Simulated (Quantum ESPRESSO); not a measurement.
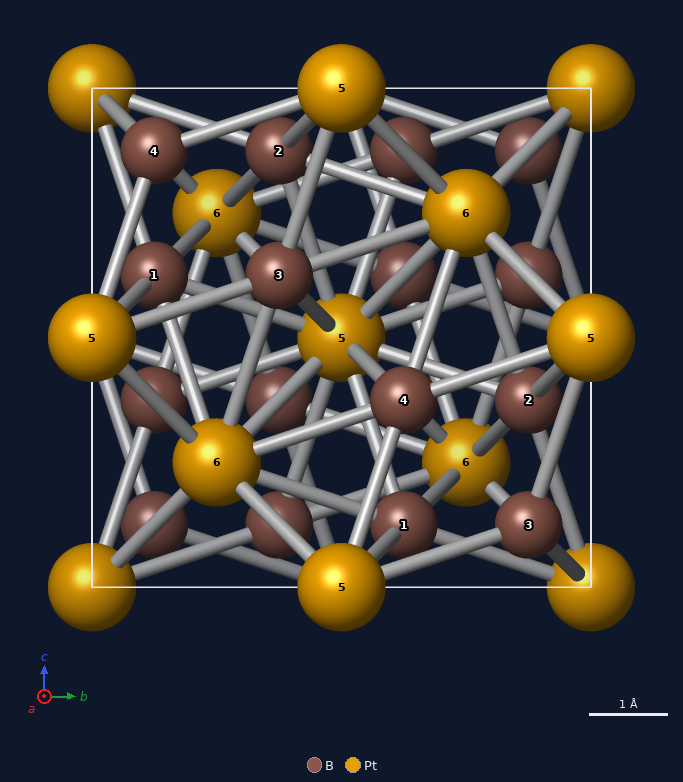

Figure 1. The input geometry (ball-and-stick view of the cell 4 times as large as that of the calculation, set on its symmetry axes, along the a axis; atoms are numbered from 1 in the order of the input). An atom can appear more than once, as a periodic image.

**Band-structure run of PtB$_{2}$ (part 1 of 2)**

- system: PtB$_{2}$ (Fd-3m, 6 atoms in the cell)
- method: Kohn-Sham DFT of a periodic cell, PW91, PseudoDojo 0.4 SR PBEsol stringent, no spin polarisation (Quantum ESPRESSO 7.5)

The structure was made by swapping elements on the sites of another compound; it need not be a known phase.

The input:
```
&CONTROL
  calculation = 'scf'
  prefix = 'pwscf'
  outdir = './tmp'
  pseudo_dir = './pseudo'
  tprnfor = .true.
  tstress = .true.
  disk_io = 'low'
/
&SYSTEM
  ibrav = 0
  nat = 6
  ntyp = 2
  ecutwfc = 84
  nbnd = 33
  input_dft = 'pw91'
  occupations = 'smearing'
  smearing = 'gaussian'
  degauss = 0.01469973
/
&ELECTRONS
  conv_thr = 1d-07
  electron_maxstep = 120
  mixing_beta = 0.2
/
ATOMIC_SPECIES
B     10.8100 B.upf
Pt   195.0840 Pt.upf
CELL_PARAMETERS angstrom
   0.0000000000    3.2343448700    3.2343448700
   3.2343448700    0.0000000000    3.2343448700
   3.2343448700    3.2343448700    0.0000000000
ATOMIC_POSITIONS crystal
B      0.1250000000    0.1250000000    0.1250000000
B      0.6250000000    0.1250000000    0.1250000000
B      0.1250000000    0.1250000000    0.6250000000
B      0.1250000000    0.6250000000    0.1250000000
Pt     0.5000000000    0.5000000000    0.5000000000
Pt     0.7500000000    0.7500000000    0.7500000000
K_POINTS automatic
7 7 7 0 0 0
```

File bands.in:
```
&CONTROL
  calculation = 'bands'
  prefix = 'pwscf'
  outdir = './tmp'
  pseudo_dir = './pseudo'
  disk_io = 'low'
  verbosity = 'high'
/
&SYSTEM
  ibrav = 0
  nat = 6
  ntyp = 2
  ecutwfc = 84
  nbnd = 33
  input_dft = 'pw91'
  occupations = 'smearing'
  smearing = 'gaussian'
  degauss = 0.01469973
/
&ELECTRONS
  conv_thr = 1d-08
  electron_maxstep = 120
  mixing_beta = 0.2
  diago_full_acc = .true.
/
ATOMIC_SPECIES
B     10.8100 B.upf
Pt   195.0840 Pt.upf
CELL_PARAMETERS angstrom
   0.0000000000    3.2343448700    3.2343448700
   3.2343448700    0.0000000000    3.2343448700
   3.2343448700    3.2343448700    0.0000000000
ATOMIC_POSITIONS crystal
B      0.1250000000    0.1250000000    0.1250000000
B      0.6250000000    0.1250000000    0.1250000000
B      0.1250000000    0.1250000000    0.6250000000
B      0.1250000000    0.6250000000    0.1250000000
Pt     0.5000000000    0.5000000000    0.5000000000
Pt     0.7500000000    0.7500000000    0.7500000000
K_POINTS crystal
60
 0.0000000000  0.0000000000  0.0000000000 1
 0.0625000000  0.0000000000  0.0625000000 1
 0.1250000000  0.0000000000  0.1250000000 1
 0.1875000000  0.0000000000  0.1875000000 1
 0.2500000000  0.0000000000  0.2500000000 1
 0.3125000000  0.0000000000  0.3125000000 1
 0.3750000000  0.0000000000  0.3750000000 1
 0.4375000000  0.0000000000  0.4375000000 1
 0.5000000000  0.0000000000  0.5000000000 1
 0.5000000000  0.0625000000  0.5625000000 1
 0.5000000000  0.1250000000  0.6250000000 1
 0.5000000000  0.1875000000  0.6875000000 1
 0.5000000000  0.2500000000  0.7500000000 1
 0.4375000000  0.3125000000  0.7500000000 1
 0.3750000000  0.3750000000  0.7500000000 1
 0.3375000000  0.3375000000  0.6750000000 1
 0.3000000000  0.3000000000  0.6000000000 1
 0.2625000000  0.2625000000  0.5250000000 1
 0.2250000000  0.2250000000  0.4500000000 1
 0.1875000000  0.1875000000  0.3750000000 1
 0.1500000000  0.1500000000  0.3000000000 1
 0.1125000000  0.1125000000  0.2250000000 1
 0.0750000000  0.0750000000  0.1500000000 1
 0.0375000000  0.0375000000  0.0750000000 1
 0.0000000000  0.0000000000  0.0000000000 1
 0.0625000000  0.0625000000  0.0625000000 1
 0.1250000000  0.1250000000  0.1250000000 1
 0.1875000000  0.1875000000  0.1875000000 1
 0.2500000000  0.2500000000  0.2500000000 1
 0.3125000000  0.3125000000  0.3125000000 1
 0.3750000000  0.3750000000  0.3750000000 1
 0.4375000000  0.4375000000  0.4375000000 1
 0.5000000000  0.5000000000  0.5000000000 1
 0.5250000000  0.4500000000  0.5250000000 1
 0.5500000000  0.4000000000  0.5500000000 1
 0.5750000000  0.3500000000  0.5750000000 1
 0.6000000000  0.3000000000  0.6000000000 1
 0.6250000000  0.2500000000  0.6250000000 1
 0.5833333333  0.2500000000  0.6666666667 1
 0.5416666667  0.2500000000  0.7083333333 1
 0.5000000000  0.2500000000  0.7500000000 1
 0.5000000000  0.2857142857  0.7142857143 1
 0.5000000000  0.3214285714  0.6785714286 1
 0.5000000000  0.3571428571  0.6428571429 1
 0.5000000000  0.3928571429  0.6071428571 1
 0.5000000000  0.4285714286  0.5714285714 1
 0.5000000000  0.4642857143  0.5357142857 1
 0.5000000000  0.5000000000  0.5000000000 1
 0.4821428571  0.4821428571  0.5357142857 1
 0.4642857143  0.4642857143  0.5714285714 1
 0.4464285714  0.4464285714  0.6071428571 1
 0.4285714286  0.4285714286  0.6428571429 1
 0.4107142857  0.4107142857  0.6785714286 1
 0.3928571429  0.3928571429  0.7142857143 1
 0.3750000000  0.3750000000  0.7500000000 1
 0.6250000000  0.2500000000  0.6250000000 1
 0.5937500000  0.1875000000  0.5937500000 1
 0.5625000000  0.1250000000  0.5625000000 1
 0.5312500000  0.0625000000  0.5312500000 1
 0.5000000000  0.0000000000  0.5000000000 1
```

Run as:
```bash
OMP_NUM_THREADS=1 pw.x -in pw.in > pw.out
OMP_NUM_THREADS=1 pw.x -in bands.in > bands.out
```

What the program printed:
```
This program is part of the open-source Quantum ESPRESSO suite
     for quantum simulation of materials; please cite
         "P. Giannozzi et al., J. Phys.:Condens. Matter 21 395502 (2009);
         "P. Giannozzi et al., J. Phys.:Condens. Matter 29 465901 (2017);
         "P. Giannozzi et al., J. Chem. Phys. 152 154105 (2020);
          URL
     in publications or presentations arising from this work. More details at

     IMPORTANT: XC functional enforced from input :
     Exchange-correlation= PW91
                           (   1   4   2   2   0   0   0)
     Any further DFT definition will be discarded
     Please, verify this is what you really want

     Message from routine setup:
     using ibrav=0 with symmetry is DISCOURAGED, use correct ibrav instead

     G-vector sticks info
     --------------------
     sticks:   dense  smooth     PW     G-vecs:    dense   smooth      PW
     Sum        1735    1735    499                47447    47447    7343

     Using Slab Decomposition

     bravais-lattice index     =            0
     lattice parameter (alat)  =       8.6437  a.u.
     unit-cell volume          =     456.6522 (a.u.)^3
     number of atoms/cell      =            6
     number of atomic types    =            2
     number of electrons       =        48.00
     number of Kohn-Sham states=           33
     kinetic-energy cutoff     =      84.0000  Ry
     charge density cutoff     =     336.0000  Ry
     scf convergence threshold =      1.0E-07
     mixing beta               =       0.2000
     number of iterations used =            8  plain     mixing
     Exchange-correlation= PW91
                           (   1   4   2   2   0   0   0)

     celldm(1)=   8.643710  celldm(2)=   0.000000  celldm(3)=   0.000000
     celldm(4)=   0.000000  celldm(5)=   0.000000  celldm(6)=   0.000000

     crystal axes: (cart. coord. in units of alat)
               a(1) = (   0.000000   0.707107   0.707107 )
               a(2) = (   0.707107   0.000000   0.707107 )
               a(3) = (   0.707107   0.707107   0.000000 )

     reciprocal axes: (cart. coord. in units 2 pi/alat)
               b(1) = ( -0.707107  0.707107  0.707107 )
               b(2) = (  0.707107 -0.707107  0.707107 )
               b(3) = (  0.707107  0.707107 -0.707107 )

     PseudoPot. # 1 for B  read from file:
     B.upf
     Pseudo is Norm-conserving + core correction, Zval =  3.0
     Generated using ONCVPSP code by D. R. Hamann
     Using radial grid of 1534 points,  4 beta functions with:
                l(1) =   0
                l(2) =   0
                l(3) =   1
                l(4) =   1

     PseudoPot. # 2 for Pt read from file:
     Pt.upf
     Pseudo is Norm-conserving + core correction, Zval = 18.0
     Generated using ONCVPSP code by D. R. Hamann
     Using radial grid of 1358 points,  8 beta functions with:
                l(1) =   0
                l(2) =   0
                l(3) =   1
                l(4) =   1
                l(5) =   2
                l(6) =   2
                l(7) =   3
                l(8) =   3

     atomic species   valence    mass     pseudopotential
     B                 3.00    10.81000     B ( 1.00)
     Pt               18.00   195.08400     Pt( 1.00)

     48 Sym. Ops., with inversion, found (24 have fractional translation)

   Cartesian axes

     site n.     atom                  positions (alat units)
         1        B      tau(   1) = (   0.1767767   0.1767767   0.1767767  )
         2        B      tau(   2) = (   0.1767767   0.5303301   0.5303301  )
         3        B      tau(   3) = (   0.5303301   0.5303301   0.1767767  )
         4        B      tau(   4) = (   0.5303301   0.1767767   0.5303301  )
         5        Pt     tau(   5) = (   0.7071068   0.7071068   0.7071068  )
         6        Pt     tau(   6) = (   1.0606602   1.0606602   1.0606602  )

     number of k points=    20  Gaussian smearing, width (Ry)=  0.0147
                       cart. coord. in units 2pi/alat
        k(    1) = (   0.0000000   0.0000000   0.0000000), wk =   0.0058309
        k(    2) = (   0.1010153   0.1010153  -0.1010153), wk =   0.0466472
        k(    3) = (   0.2020305   0.2020305  -0.2020305), wk =   0.0466472
        k(    4) = (   0.3030458   0.3030458  -0.3030458), wk =   0.0466472
        k(    5) = (   0.2020305  -0.0000000   0.0000000), wk =   0.0349854
        k(    6) = (   0.3030458   0.1010153  -0.1010153), wk =   0.1399417
        k(    7) = (   0.4040610   0.2020305  -0.2020305), wk =   0.1399417
        k(    8) = (  -0.2020305  -0.4040610   0.4040610), wk =   0.1399417
        k(    9) = (  -0.1010153  -0.3030458   0.3030458), wk =   0.1399417
        k(   10) = (  -0.0000000  -0.2020305   0.2020305), wk =   0.0699708
        k(   11) = (   0.4040610  -0.0000000   0.0000000), wk =   0.0349854
        k(   12) = (   0.5050763   0.1010153  -0.1010153), wk =   0.1399417
        k(   13) = (  -0.1010153  -0.5050763   0.5050763), wk =   0.1399417
        k(   14) = (   0.0000000  -0.4040610   0.4040610), wk =   0.0699708
        k(   15) = (   0.6060915  -0.0000000   0.0000000), wk =   0.0349854
        k(   16) = (  -0.0000000  -0.6060915   0.6060915), wk =   0.0699708
        k(   17) = (   0.4040610   0.2020305   0.0000000), wk =   0.1399417
        k(   18) = (  -0.2020305  -0.4040610   0.6060915), wk =   0.2798834
        k(   19) = (  -0.1010153  -0.5050763   0.7071068), wk =   0.1399417
        k(   20) = (  -0.0000000  -0.4040610   0.6060915), wk =   0.1399417

     Dense  grid:    47447 G-vectors     FFT dimensions: (  60,  60,  60)

     Initial potential from superposition of free atoms

     starting charge      47.9987, renormalised to      48.0000
     Starting wfcs are   36 randomized atomic wfcs

     Self-consistent Calculation

     iteration #  1     ecut=    84.00 Ry     beta= 0.20
     Davidson diagonalization with overlap
     ethr =  1.00E-02,  avg # of iterations =  2.4

     total energy              =    -546.06517476 Ry
     estimated scf accuracy    <       0.73465911 Ry

     iteration #  2     ecut=    84.00 Ry     beta= 0.20
     Davidson diagonalization with overlap
     ethr =  1.53E-03,  avg # of iterations =  1.9

     total energy              =    -546.20196625 Ry
     estimated scf accuracy    <       0.02584903 Ry

     iteration #  3     ecut=    84.00 Ry     beta= 0.20
     Davidson diagonalization with overlap
     ethr =  5.39E-05,  avg # of iterations =  6.2

     total energy              =    -546.20328523 Ry
     estimated scf accuracy    <       0.00983254 Ry

     iteration #  4     ecut=    84.00 Ry     beta= 0.20
     Davidson diagonalization with overlap
     ethr =  2.05E-05,  avg # of iterations =  2.4

     total energy              =    -546.20248222 Ry
     estimated scf accuracy    <       0.01181491 Ry

     iteration #  5     ecut=    84.00 Ry     beta= 0.20
     Davidson diagonalization with overlap
     ethr =  2.05E-05,  avg # of iterations =  1.4

     total energy              =    -546.20449752 Ry
     estimated scf accuracy    <       0.00010127 Ry

     iteration #  6     ecut=    84.00 Ry     beta= 0.20
     Davidson diagonalization with overlap
     ethr =  2.11E-07,  avg # of iterations =  5.8

     total energy              =    -546.20424591 Ry
     estimated scf accuracy    <       0.00148858 Ry

     iteration #  7     ecut=    84.00 Ry     beta= 0.20
     Davidson diagonalization with overlap
     ethr =  2.11E-07,  avg # of iterations =  3.2

     total energy              =    -546.20441104 Ry
     estimated scf accuracy    <       0.00001531 Ry

     iteration #  8     ecut=    84.00 Ry     beta= 0.20
     Davidson diagonalization with overlap
     ethr =  3.19E-08,  avg # of iterations =  2.2

     total energy              =    -546.20441382 Ry
     estimated scf accuracy    <       0.00000062 Ry
```

Run time: the PW91 band structure behind this (6 atoms in its input) took 2.6 min on one thread of Intel Xeon 6975P-C (Granite Rapids). The host was shared with other jobs.
